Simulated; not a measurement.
Ca2PdS3

```
Ca Pd S
1.0
     6.63212    0.00000    0.00000
    -3.31606    5.74358    0.00000
     0.00000    0.00000   10.16762
Ca Pd S
6 3 9
Direct
  0.00000 0.00000 0.15852
  0.66667 0.33333 0.49186
  0.33333 0.66667 0.82519
  0.66667 0.33333 0.17481
  0.33333 0.66667 0.50814
  0.00000 0.00000 0.84148
  0.33333 0.66667 0.16667
  0.00000 0.00000 0.50000
  0.66667 0.33333 0.83333
  0.50000 0.00000 0.00000
  0.16667 0.33333 0.33333
  0.83333 0.66667 0.66667
  0.50000 0.50000 0.00000
  0.16667 0.83333 0.33333
  0.83333 0.16667 0.66667
  0.00000 0.50000 0.00000
  0.66667 0.83333 0.33333
  0.33333 0.16667 0.66667
```

Space group R-3m; a cell that goes back to a database of computed crystals (as listed there, or changed since), not necessarily the ambient phase; started from the Mg2SiNi3-166 prototype, which need not be the ambient phase.

Theory: DFT, r2SCAN+rVV10, plane waves, PAW.

Core electrons are frozen (PAW), and the valence fields are smoothed inside the atomic spheres.

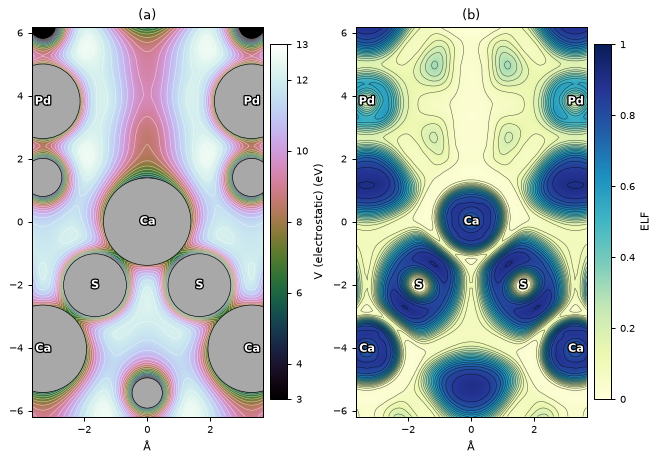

Figure 1. (a) electrostatic potential energy of an electron; (b) ELF on the (011) plane of the conventional cell. Grey discs cover the atomic cores in the potential map.

**Interpret the plot.**

- The plane passes through Ca, Pd and S nuclei.
- Atoms just off the plane (S, 0.8 Å away) can leave unmarked features too.
- Ca–S (2.61 Å): the ELF peaks at about 0.90 in the valence shell of S, 0.8 Å from its nucleus, and is about 0.35 at the midpoint; an ionic contact with no shared pair.
- The features right at Ca and Pd lie inside the PAW spheres, where the map follows smoothed inner orbitals and isn't to be read closely.
- Outside the cores the potential energy rises away from the atoms and is highest about 1.8 Å from the nearest atoms; its zero is arbitrary.

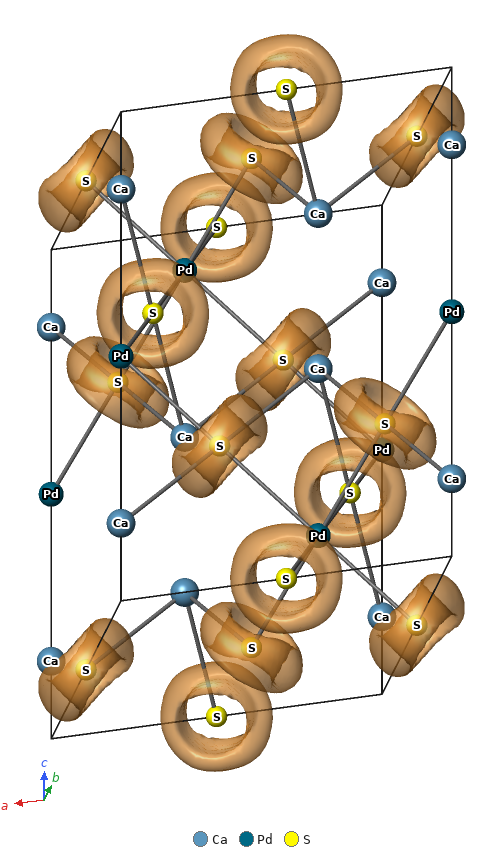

Figure 2. Isosurface of the ELF at 0.85 (orange), seen at an oblique angle. Core shells and regions of very low density are left out. Sticks mark near contacts.

**Describe the localisation domains.**

The surface consists of nine regions wrapped around S (the valence shell of each), counted in one cell of 18 atoms. Any copies at cell faces, edges or corners count once. Profiles from the grid: Pd–S (2.56 Å): the ELF peaks at about 0.80 in the valence shell of S, 0.8 Å from its nucleus, and drops to about 0.20 between the two atoms.

Time and hardware: the r2SCAN+rVV10 single point behind this (6 atoms in its input) took 29 s of wall time on 2 threads of AMD EPYC (Zen 3), with a peak memory of 0.92 GiB. The command was `dft run input.yaml --threads 2 --pin off --max-ram 2211MiB --backend cpu --events-out ev --progress --plain --runs-dir out`. The host was shared with other jobs. The program was a development build.
